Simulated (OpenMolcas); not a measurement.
**NF₃ (charge +1): single-point calculation (part 1 of 2)**

NF₃, charge +1, multiplicity 2, computed with ROMP2/cc-pVTZ, ROHF (OpenMolcas 26.06).

The geometry is that of the parent species in another charge or spin state. The geometry comes from this level: PBE0-D4/def2-TZVP.

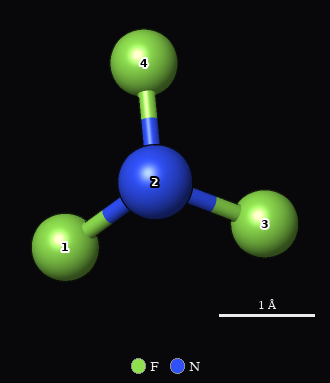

**Figure 1.** The input geometry (ball-and-stick view, seen at a tilt; atoms are numbered from 1 in the order of the input). Bond lengths as drawn: F–N 1.36 Å.

Results in brief:

| quantity | value |
| --- | --- |
| outcome | converged |
| total energy | −353.154079 hartree |
| SCF energy | −352.191488 hartree |
| correlation energy | −0.962591 hartree |
| basis functions | 120 |
| hardware | 1 thread of Intel Xeon @ 2.50GHz (Skylake/Cascade Lake), 12 GiB of memory available, shared host |
| wall time | 63 s |
| peak memory | 0.76 GiB |

Input file:
```
&GATEWAY
  BASLIB
  $CurrDir
  COORD
  mol.xyz
  BASIS
  cc-pVTZ
  GROUP
  NoSym

&SEWARD

&SCF
  UHF
  CHARGE
  1
  SPIN
  2
  THRESHOLDS
  1e-10 1e-07 1e-07 1e-05
  PRORBITALS
  1 1

&RASSCF
  FILEORB
  $Project.UnaOrb
  SPIN
  2
  NACTEL
  1 0 0
  INACTIVE
  16
  RAS2
  1
  OUTORBITALS
  Canonical
  ORBLISTING
  Nothing

&CASPT2
  IPEA
  0.0
  FROZEN
  4
```

File mol.xyz:
```
4

F      0.614010     0.000340     1.066930
N      0.353420    -0.074150    -0.266250
F     -0.636280    -1.006490    -0.312240
F     -0.331150     1.080310    -0.488440
```

Launched with:
```bash
export MOLCAS_MEM=1860
pymolcas job.input > job.log
```

What the program printed:
```
--- Start Module: gateway ---

                                              &GATEWAY

                       available to each process: 1.9 GB of memory, 1 thread

 Basis Set     1 Label: F.CC-PVTZ
 Basis set is read from library:.
 basistype.tbl is not found

 Basis Set     2 Label: N.CC-PVTZ
 Basis set is read from library:.
 basistype.tbl is not found

 Basis Set     3 Label: F.CC-PVTZ
 Basis set is read from library:.
 basistype.tbl is not found

++    Symmetry information:
      ---------------------

                    Character Table for C1

                             E
                    a        1  x, y, xy, Rz, z, xz, Ry, yz, Rx, I
--

++    Basis set information:
      ----------------------

      Basis set label: F.CC-PVTZ.........

      Electronic valence basis set:
      ------------------
      Associated Effective Charge   9.000000 au
      Associated Actual Charge      9.000000 au
      Nuclear Model: Point charge

      Shell  nPrim  nBasis  Cartesian Spherical Contaminant
         s      10       4        X
         p       5       3        X
         d       2       2                 X
         f       1       1                 X

      Basis set label: N.CC-PVTZ.........

      Electronic valence basis set:
      ------------------
      Associated Effective Charge   7.000000 au
      Associated Actual Charge      7.000000 au
      Nuclear Model: Point charge

      Shell  nPrim  nBasis  Cartesian Spherical Contaminant
         s      10       4        X
         p       5       3        X
         d       2       2                 X
         f       1       1                 X

      Basis set label: F.CC-PVTZ.........

      Electronic valence basis set:
      ------------------
      Associated Effective Charge   9.000000 au
      Associated Actual Charge      9.000000 au
      Nuclear Model: Point charge

      Shell  nPrim  nBasis  Cartesian Spherical Contaminant
         s      10       4        X
         p       5       3        X
         d       2       2                 X
         f       1       1                 X
--

++    Molecular structure info:
      -------------------------

                    ************************************************
                    **** Cartesian Coordinates / bohr, angstrom ****
                    ************************************************

     Center  Label                x              y              z                     x              y              z
        1      F1               1.160311       0.000643       2.016205              0.614010       0.000340       1.066930
        2      N2               0.667867      -0.140123      -0.503140              0.353420      -0.074150      -0.266250
        3      F3              -1.202395      -1.901990      -0.590048             -0.636280      -1.006490      -0.312240
        4      F4              -0.625783       2.041490      -0.923018             -0.331150       1.080310      -0.488440

                    ***************************************
                    *    InterNuclear Distances / bohr    *
                    ***************************************

               1 F1            2 N2            3 F3            4 F4
    1 F1       0.000000
    2 N2       2.570878        0.000000
    3 F3       3.999368        2.570916        0.000000
    4 F4       3.999278        2.570849        3.999299        0.000000

                    *******************************************
                    *    InterNuclear Distances / angstrom    *
                    *******************************************

               1 F1            2 N2            3 F3            4 F4
    1 F1       0.000000
    2 N2       1.360450        0.000000
    3 F3       2.116375        1.360470        0.000000
    4 F4       2.116327        1.360435        2.116338        0.000000

                    **************************************
                    *    Valence Bond Angles / degree    *
                    **************************************
                          Atom centers                 Phi
                      1 F1       2 N2       3 F3       102.12
                      1 F1       2 N2       4 F4       102.12
                      3 F3       2 N2       4 F4       102.12
--

            Nuclear Potential Energy            134.27605955 au

--- Stop Module: gateway /rc=_RC_ALL_IS_WELL_ ---

--- Start Module: seward ---

                                              &SEWARD

                       available to each process: 1.9 GB of memory, 1 thread

               SEWARD will generate:
                  Multipole Moment integrals up to order  2
                  Kinetic Energy integrals
                  Nuclear Attraction integrals (point charge)
                  One-Electron Hamiltonian integrals
                  Velocity integrals
                  Orbital angular momentum around ( -0.0470   0.0099   0.0354 )
                  Velocity quadrupole around ( -0.0470   0.0099   0.0354 )
                  Two-Electron Repulsion integrals

                   Integrals are discarded if absolute value <: 1.00E-14
                   Integral cutoff threshold is set to       <: 1.00E-16

            Nuclear Potential Energy            134.27605955 au

      Basis set specifications :
      Symmetry species         a
      Basis functions          120

--- Stop Module: seward /rc=_RC_ALL_IS_WELL_ ---
--- Module seward spent 10 seconds ---

--- Start Module: scf ---

                                                &SCF

                       available to each process: 1.9 GB of memory, 1 thread

++    Input section:
      --------------

      Header of the integral files:

      Cartesian coordinates in angstrom:
      -----------------------------------------------------
      No.  Label        X            Y            Z
      -----------------------------------------------------
       1   F1         0.61401000   0.00034000   1.06693000
       2   N2         0.35342000  -0.07415000  -0.26625000
       3   F3        -0.63628000  -1.00649000  -0.31224000
       4   F4        -0.33115000   1.08031000  -0.48844000
      -----------------------------------------------------
      Nuclear repulsion energy =  134.27605955
--

++    Orbital specifications:
      -----------------------

      Symmetry species               1
                                     a
      Frozen orbitals                0
      Start temperature = 0.500
      End temperature   = 0.010
      Temperature Factor= 0.460
      Deleted orbitals               0
      Total number of orbitals     120
      Number of basis functions    120
--

      Molecular charge                           1.000

++    Optimization specifications:
      ----------------------------

      SCF Algorithm: Conventional USCF
      D(i)-D(i-1) density differences are used
      Number of density matrices in core                 5
      Maximum number of NDDO SCF iterations            400
      Maximum number of HF SCF iterations              400
      Threshold for SCF energy change             1.00E-10
      Threshold for density matrix                1.00E-07
      Threshold for Fock matrix                   1.00E-07
      Threshold for linear dependence             1.00E-09
      Threshold at which DIIS is turned on        1.50E-01
      Maximum depth in the DIIS procedure                5
      Maximum depth in the BFGS Hessian update          30
      Threshold at which QNR/C2DIIS is turned on  7.50E-02
      Threshold for Norm(delta) (QNR/C2DIIS)      1.00E-05
      All orbitals punched on: UHFORB
--

      Input vectors read from INPORB
      Orbital file label: *Guess orbitals

++ Convergence information
                               UHF SCF        iterations: Energy and convergence statistics

Iter     Tot. SCF        One-elec.       Two-elec.     Energy      Max Dij or  Max Fij      DNorm      TNorm      AccCon     Time
         Energy          Energy          Energy        Change      Delta Norm                                                in Sec.
   1  -348.064715440  -743.208811395   260.868036406   0.00E+00    1.02E-01*   1.72E+00*    9.02E+00   1.91E+02   None         1.
   2  -349.838466775  -743.764998498   259.650472175  -1.77E+00*   5.26E-01*   4.03E-01*    5.84E+00   1.89E+02   EDIIS        1.
   3  -350.657607300  -744.466127195   259.532460346  -8.19E-01*   2.83E-01*   3.92E-01*    5.33E+00   1.91E+02   EDIIS        1.
   4  -351.580769189  -747.333070374   261.476241636  -9.23E-01*   4.32E-01*   3.41E-01*    3.62E+00   1.90E+02   EDIIS        1.
   5  -352.028450912  -744.552042911   258.247532451  -4.48E-01*   2.49E-01*   2.10E-01*    2.48E+00   1.90E+02   EDIIS        1.
   6  -352.141710342  -746.652184599   260.234414709  -1.13E-01*   8.10E-02*   1.34E-01*    1.32E+00   1.90E+02   EDIIS        1.
   7  -352.187217567  -745.591993808   259.128716693  -4.55E-02*   9.83E-02*   6.54E-02*    6.11E-01   1.90E+02   EDIIS        1.
   8  -352.192526966  -746.220378976   259.751792461  -5.31E-03*   2.14E-02*   3.67E-02*    4.52E-01   1.90E+02   EDIIS        1.

       Fermi aufbau procedure completed!
      nOcc(alpha)=   17
      nOcc(beta) =   16

   9  -352.198332911  -745.899267377   259.424874917  -5.81E-03*   1.35E-02*   8.24E-03*    1.42E-01   1.90E+02   c2DIIS       1.
  10  -352.198928972  -745.977284704   259.502296184  -5.96E-04*   1.52E-02*   3.65E-03*    4.87E-02   1.90E+02   QNRc2DIIS    1.
  11  -352.199025447  -745.977832465   259.502747470  -9.65E-05*   2.37E-02*   2.35E-03*    2.81E-02   1.90E+02   QNRc2DIIS    1.
  12  -352.199075349  -745.993281826   259.518146929  -4.99E-05*   2.62E-03*   8.36E-04*    4.31E-02   1.90E+02   QNRc2DIIS    1.
  13  -352.199079243  -745.987055900   259.511917109  -3.89E-06*   3.07E-03*   2.89E-04*    5.22E-03   1.90E+02   QNRc2DIIS    1.
  14  -352.199080254  -745.986043148   259.510903345  -1.01E-06*   1.09E-03*   7.92E-05*    6.50E-03   1.90E+02   QNRc2DIIS    1.
  15  -352.199080365  -745.985902617   259.510762703  -1.11E-07*   3.21E-04*   3.31E-05*    2.06E-03   1.90E+02   QNRc2DIIS    1.
  16  -352.199080380  -745.985949480   259.510809551  -1.44E-08*   2.44E-04*   1.64E-05*    5.41E-04   1.90E+02   QNRc2DIIS    1.
  17  -352.199080387  -745.985875571   259.510735636  -6.82E-09*   1.61E-04*   8.87E-06*    4.55E-04   1.90E+02   QNRc2DIIS    1.
  18  -352.199080390  -745.985874426   259.510734488  -2.99E-09*   1.58E-04*   6.72E-06*    3.08E-04   1.90E+02   QNRc2DIIS    1.
  19  -352.199080391  -745.985787131   259.510647191  -1.55E-09*   2.31E-05*   2.61E-06*    3.01E-04   1.90E+02   QNRc2DIIS    1.
  20  -352.199080391  -745.985862252   259.510722313  -1.01E-10*   1.00E-05*   1.51E-06*    4.91E-05   1.90E+02   QNRc2DIIS    1.
  21  -352.199080391  -745.985842955   259.510703015  -2.22E-11    4.28E-06    4.39E-07*    2.24E-05   1.90E+02   QNRc2DIIS    1.
  22  -352.199080391  -745.985849816   259.510709876  -4.66E-12    9.16E-07    1.16E-07*    9.44E-06   1.90E+02   QNRc2DIIS    1.
  23  -352.199080391  -745.985853454   259.510713514  -2.27E-13    3.52E-07    5.10E-08     2.22E-06   1.90E+02   QNRc2DIIS    1.

       Convergence after  23 Iterations
--

 *****************************************************************************************************************************
 *                                             SCF/KS-DFT Program, Final results                                             *
 *                                                       Final Results                                                       *
 *****************************************************************************************************************************

::    Total SCF energy                               -352.1990803912
      One-electron energy                            -745.9858534536
      Two-electron energy                             259.5107135139
      Nuclear repulsion energy                        134.2760595485
      Kinetic energy (interpolated)                   351.4462159378
      Virial theorem                                    1.0021421897
      Total spin, S(S+1)                                0.7823038938
      Total spin, S                                     0.5160235695
      Max non-diagonal density matrix element           0.0000001384
      Max non-diagonal Fock matrix element              0.0000000336

      All orbitals with orbital energies smaller than  E(LUMO)+0.5 are printed

++    Molecular orbitals:
      -------------------

      Title: UHF orbitals (alpha)

      Molecular orbitals for symmetry species 1: a

          Orbital            1         2         3         4         5         6         7         8         9        10
          Energy          -26.7591  -26.7591  -26.7590  -16.3544   -2.1610   -2.0109   -2.0108   -1.5139   -1.2402   -1.2097
          Occ. No.          1.0000    1.0000    1.0000    1.0000    1.0000    1.0000    1.0000    1.0000    1.0000    1.0000

          Orbital           11        12        13        14        15        16        17        18        19        20
          Energy           -1.2097   -1.0943   -1.0943   -1.0249   -1.0199   -1.0199   -1.0000   -0.1341   -0.1341   -0.0757
          Occ. No.          1.0000    1.0000    1.0000    1.0000    1.0000    1.0000    1.0000    0.0000    0.0000    0.0000

          Orbital           21        22        23        24
          Energy            0.2380    0.2665    0.2665    0.3397
          Occ. No.          0.0000    0.0000    0.0000    0.0000

--

      All orbitals with orbital energies smaller than  E(LUMO)+0.5 are printed

++    Molecular orbitals:
      -------------------

      Title: UHF orbitals (beta)

      Molecular orbitals for symmetry species 1: a

          Orbital            1         2         3         4         5         6         7         8         9        10
          Energy          -26.7508  -26.7508  -26.7508  -16.3242   -2.1316   -1.9853   -1.9853   -1.4242   -1.1858   -1.1858
          Occ. No.          1.0000    1.0000    1.0000    1.0000    1.0000    1.0000    1.0000    1.0000    1.0000    1.0000

          Orbital           11        12        13        14        15        16        17        18        19        20
          Energy           -1.1310   -1.0343   -1.0343   -1.0176   -1.0158   -1.0158   -0.4030   -0.0798   -0.0798   -0.0418
          Occ. No.          1.0000    1.0000    1.0000    1.0000    1.0000    1.0000    0.0000    0.0000    0.0000    0.0000

--

++    Molecular charges:
      ------------------

      Mulliken charges per centre and basis function type
      ---------------------------------------------------

                            F1                      N2                      F3                      F4
                     alpha        beta       alpha        beta       alpha        beta       alpha        beta
      1s           1.9771      1.9770      1.7760      1.6425      1.9771      1.9770      1.9771      1.9770
      2px          0.9610      0.9319      0.5980      0.2606      0.7787      0.6484      0.8828      0.7728
      2pz          0.6111      0.5156      0.5095      0.3346      0.9732      0.9461      0.9627      0.9486
      2py          0.9696      0.9668      0.4024      0.4241      0.7899      0.8198      0.6961      0.6929
      3d2+         0.0001      0.0001      0.0226      0.0237      0.0016      0.0019      0.0024      0.0020
      3d1+         0.0023      0.0019      0.0213      0.0213      0.0008      0.0009      0.0005      0.0004
      3d0          0.0068      0.0078      0.0228      0.0238      0.0019      0.0020      0.0017      0.0020
      3d1-         0.0014      0.0015      0.0239      0.0257      0.0007      0.0008      0.0016      0.0014
      3d2-         0.0001      0.0001      0.0233      0.0241      0.0056      0.0057      0.0044      0.0055
      4f3+         0.0000      0.0000      0.0015      0.0015      0.0002      0.0001      0.0002      0.0002
      4f2+         0.0000      0.0000      0.0003      0.0004      0.0000      0.0000      0.0000      0.0000
      4f1+         0.0001      0.0001      0.0013      0.0014      0.0001      0.0001      0.0000      0.0000
      4f0          0.0004      0.0004      0.0020      0.0018      0.0000      0.0000      0.0000      0.0000
      4f1-         0.0001      0.0001      0.0017      0.0018      0.0001      0.0001      0.0001      0.0001
      4f2-         0.0000      0.0000      0.0013      0.0015      0.0001      0.0001      0.0001      0.0001
      4f3-         0.0000      0.0000      0.0019      0.0019      0.0002      0.0002      0.0001      0.0001
      Total        4.5300      4.4031      3.4099      2.7906      4.5301      4.4031      4.5300      4.4031
      Total              8.9332                  6.2005                  8.9332                  8.9332

      Charge            0.0668                  0.7995                  0.0668                  0.0668

      Total electronic charge=   33.000000

      Total            charge=    1.000000
--

++    Molecular orbitals:
      -------------------

      Title: Natural orbitals

      Molecular orbitals for symmetry species 1: a

          Orbital            1         2         3         4         5         6         7         8         9        10
          Energy          -26.7243  -26.7236  -26.7241  -16.3020   -1.0212   -1.1032   -1.1032   -1.9563   -1.9562   -2.1070
          Occ. No.          2.0000    2.0000    2.0000    2.0000    2.0000    2.0000    2.0000    2.0000    2.0000    1.9999

          Orbital           11        12        13        14        15        16        17        18        19        20
          Energy           -1.1847   -1.1842   -1.5233   -1.0622   -1.0622   -1.2093   -0.7124    0.2810    0.0180    0.0180
          Occ. No.          1.9999    1.9999    1.9996    1.9952    1.9951    1.9942    1.0000    0.0058    0.0049    0.0048

          Orbital           21        22        23        24        25        26        27        28        29        30
          Energy            0.9567    2.0489    2.0497    2.3276    2.4125    2.4130    1.6768    1.6769    2.7826    4.0628
          Occ. No.          0.0004    0.0001    0.0001    0.0001    0.0000    0.0000    0.0000    0.0000    0.0000    0.0000

          Orbital           31        32        33        34        35        36        37        38        39        40
          Energy            7.8608    8.1153    8.1153    0.4035    0.6431    0.6543    2.3674    0.5656    2.1970    2.1042
          Occ. No.          0.0000    0.0000    0.0000    0.0000    0.0000    0.0000    0.0000    0.0000    0.0000    0.0000
```
